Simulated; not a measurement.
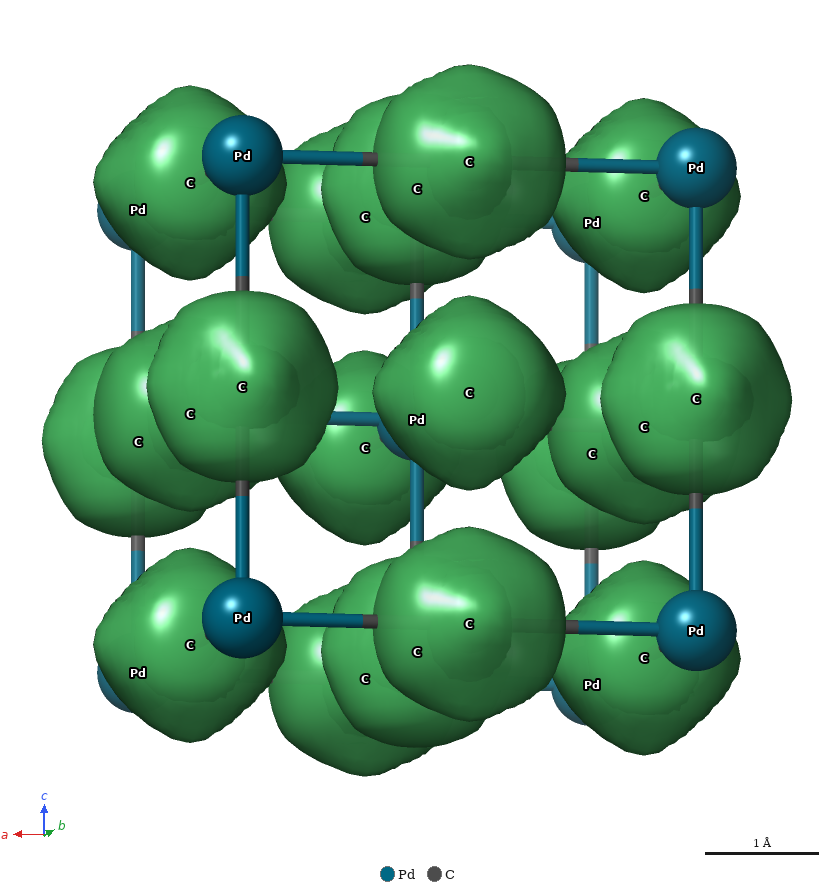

*PdC3. Isosurface of the electron localisation function at 0.65 (green), seen at an oblique angle. Core shells and regions of very low density are left out. Sticks mark near contacts.*

Space group Im-3m; a structure generated by program, which may or may not match a known phase.

Theory: DFT PBE, scalar-relativistic, plane waves, PAW.

Input

```
crystal:
  lattice:
    - [-2.067502972, 2.067502972, 2.067502972]
    - [2.067502972, -2.067502972, 2.067502972]
    - [2.067502972, 2.067502972, -2.067502972]
  atoms:
    - { symbol: Pd, position: [0.0, 0.0, 0.0] }
    - { symbol: C, position: [0.0, 0.5, 0.5] }
    - { symbol: C, position: [0.5, 0.0, 0.5] }
    - { symbol: C, position: [0.5, 0.5, 0.0] }
basis:
  ecutwfc: 420
kpoints:
  mp_grid: { grid: [16, 16, 16] }
hamiltonian:
  xc: pbe
scf:
  occupations: { method: gaussian, width: 0.1 }
output:
  forces: true
  stress: true
  eigenvalues: true
  write_density: true
  write_potential: true
  elf: true
  volumetric_format: npy
relax:
  adjacent_minimum: "off"
  f_tol: 0.01
  max_steps: 80
  cell: { stress_tol: 0.05 }
```

Launched as:

```sh
dft run input.yaml --threads 1 --pin off --max-ram 2048MiB --backend cpu --events-out ev --progress --plain --runs-dir out
```

Below, planes, directions and counts refer to the conventional cell (a = 4.14 Å, b = 4.14 Å, c = 4.14 Å, α = 90.00°, β = 90.00°, γ = 90.00°).

The fields are those of the run's last geometry, not of the input's.

Q: Identify the bonds, lone pairs and shells in this picture.

A: The ELF exceeds this value in six regions wrapped around C (the valence shell of each), counted in one cell of 8 atoms. Regions shared between cells count once.

Values along some short contacts:
Pd–C (2.07 Å): the ELF peaks at about 0.85 in the valence shell of C, 0.6 Å from its nucleus, and is about 0.30 at the midpoint.

Time and hardware: the PBE cell relaxation behind this (4 atoms in its input) needed 17 s (wall time) on one thread of Arm Neoverse V1, with a peak memory of 0.37 GiB. The host was shared, so the time is rough. The program was a development build.
